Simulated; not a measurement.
A series of calculations on SiNH5SeO

## 1. Relaxation

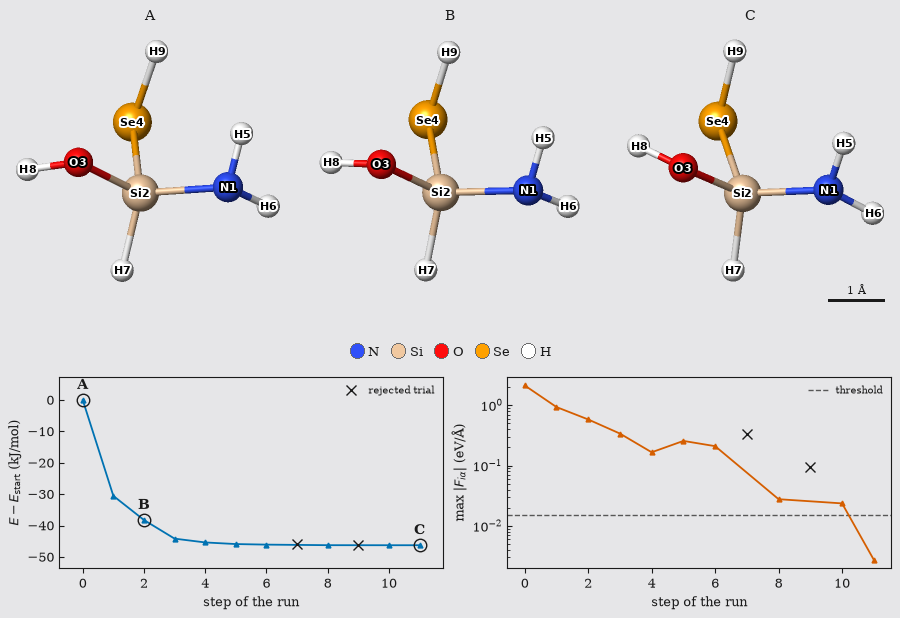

Frames of a relaxation of SiNH$_{5}$SeO, marked on the history of the run. Style: ball-and-stick. Shown at a tilt.

The run was meant to prepare an end point of a later path (torsion) calculation, from a guessed geometry; whether the relaxed structure still is that end point isn't judged here.

These are results of RKS PBE/def2-SVP, not measurements. Settings: no spin polarisation; force threshold 0.015 eV/Å; at most 40 steps.

Describe the path.

Answer. After 9 accepted moves (11 points after the start) the energy has fallen by 46.3 kJ/mol. The largest force component goes from 2.1 to 0.0027 eV/Å. The line search rejected the trial steps at points 7, 9 of the run, counted from 0. The atom that moves furthest after the best rigid fit is H8 (0.47 Å). Largest moves by element: H 0.47 Å, Se 0.28 Å, O 0.13 Å, Si 0.06 Å, N 0.05 Å. Near-neighbour distances that change, for instance: Si2–Se4 2.228 → 2.333 Å, Se4–H9 1.583 → 1.487 Å, N1–H6 1.105 → 1.023 Å, O3–H8 1.011 → 0.974 Å. Among the angles between lasting bonds that change: Si2–N1–H6 107.3° → 119.0°, Si2–N1–H5 110.2° → 119.6°, N1–Si2–Se4 111.2° → 120.1°. Among other motions, groups turn about Si2–O3 by about 35°. From step 0 to 2: H9 moves most (0.23 Å), energy −38.2 kJ/mol. From step 2 to 11: H8 moves most (0.33 Å), energy −8.03 kJ/mol.

## 2. Relaxation

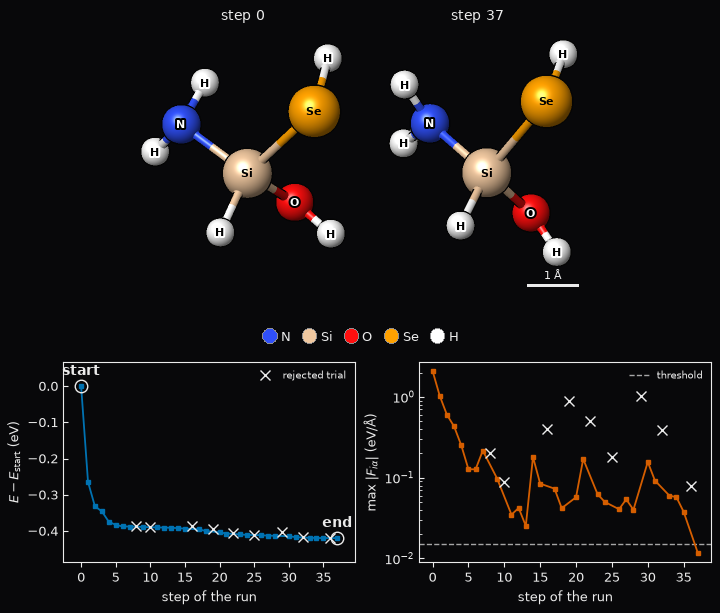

First and last geometry of a relaxation of SiNH₅SeO, with the history of the run. Style: ball-and-stick. Shown at a tilt.

The run was meant to prepare an end point of a later path (torsion) calculation, from a guessed geometry; whether the relaxed structure still is that end point isn't judged here.

These are results of RKS PBE/def2-SVP, not measurements.

Input
```yaml
crystal:
  periodic: [false, false, false]
  atoms:
    - { symbol: "N", position_ang: [-0.5547, 1.2924, 0.5972] }
    - { symbol: Si, position_ang: [0.2887, 0.1771, -0.4444] }
    - { symbol: O, position_ang: [-0.69777, -1.16998, -0.66613] }
    - { symbol: Se, position_ang: [0.68863, 1.08178, -2.44079] }
    - { symbol: H, position_ang: [-0.8333, 0.8289, 1.4541] }
    - { symbol: H, position_ang: [-1.5089, 1.5469, 0.1012] }
    - { symbol: H, position_ang: [1.55233, -0.26629, 0.17344] }
    - { symbol: H, position_ang: [-0.18079, -1.84665, -1.21111] }
    - { symbol: H, position_ang: [-0.85045, 1.38989, -2.64803] }
basis:
  gaussian: { orbitals: def2-SVP }
hamiltonian:
  xc: pbe
relax:
  f_tol: 0.015
  max_steps: 40
```

Launched with:
```bash
dft run input.yaml --threads 2 --pin off --max-ram 3072MiB --backend cpu --events-out ev --progress --plain --runs-dir out
```

> Read the history and describe the run.

It converged. The energy falls by 0.420 eV in 28 accepted moves (37 points after the start). Largest force component: 2.1 eV/Å at the start, 0.012 eV/Å at the end. The line search rejected the trial steps at points 8, 10, 16, 19, 22, 25, 29, 32 and more of the run, counted from 0. H6 moves most after the best rigid fit: 0.99 Å. By element the largest moves are H 0.99 Å, N 0.43 Å, O 0.21 Å, Se 0.20 Å, Si 0.14 Å. Some distances before and after: Se4–H9 1.583 → 1.486 Å, N1–H6 1.105 → 1.021 Å, Si2–Se4 2.228 → 2.303 Å, O3–H8 1.011 → 0.973 Å. Among the angles between lasting bonds that change: Si2–N1–H6 107.3° → 120.4°, Si2–N1–H5 110.2° → 120.5°, O3–Si2–Se4 108.2° → 117.1°.

## 3. Path

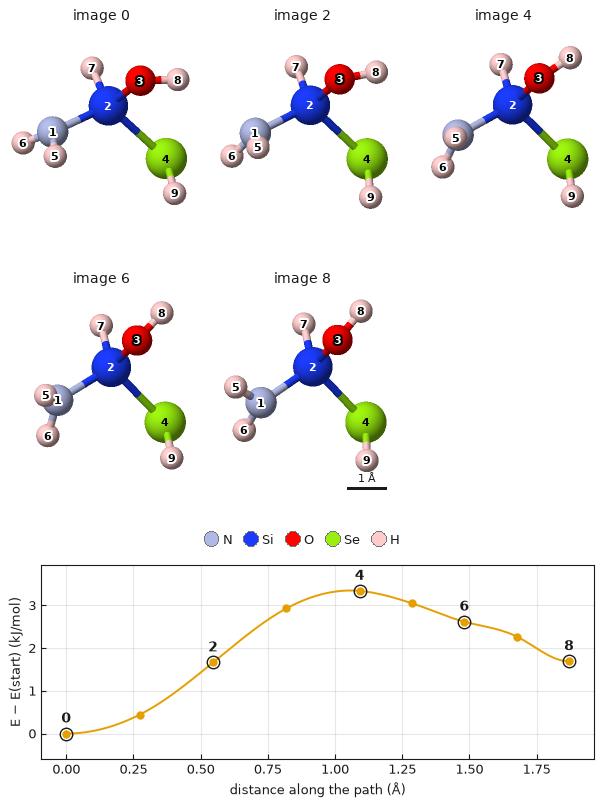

NEB run on SiNH$_{5}$SeO. Images are numbered from 0 (start) to 8 (end). A ball-and-stick model, seen at a tilt.

Method: RKS PBE/def2-SVP. Settings: 7 movable images; climbing image; force threshold 0.05 eV/Å; iteration limit 60; starting path by image-dependent pair potential.

### Read off the barrier and say what moves.

The highest point, image 4, lies 3.34 kJ/mol above the start and 1.65 kJ/mol above the end; the end is at +1.69 kJ/mol relative to the start. The motion is a rotation about the N1–Si2 bond, with a turn of about 50° about Si2–O3. No bond forms or breaks between the ends. Bond angles that change up to the highest image, for instance: N1–Si2–H7 107.4° → 114.1°, O3–Si2–Se4 107.5° → 114.2°. The band converged in 19 iterations. The largest component of the band force went from 0.24 to 0.032 eV/Å. The climbing image converged on the top of the path. Its vibrational analysis gives one imaginary mode (139i cm⁻¹), as a transition state must have. So low a barrier is close to what the force threshold can resolve.

Wall time of the runs: PBE/def2-SVP vibrational analysis, 41 s; PBE/def2-SVP relaxation (2 runs, 9 atoms), 29 to 62 s each; PBE/def2-SVP path search (9 atoms), 2.6 min. They ran on 2 threads of Intel Xeon Platinum 8488C (Sapphire Rapids). Each time covers all that its run computed. The hosts were shared, and the program was a development build.
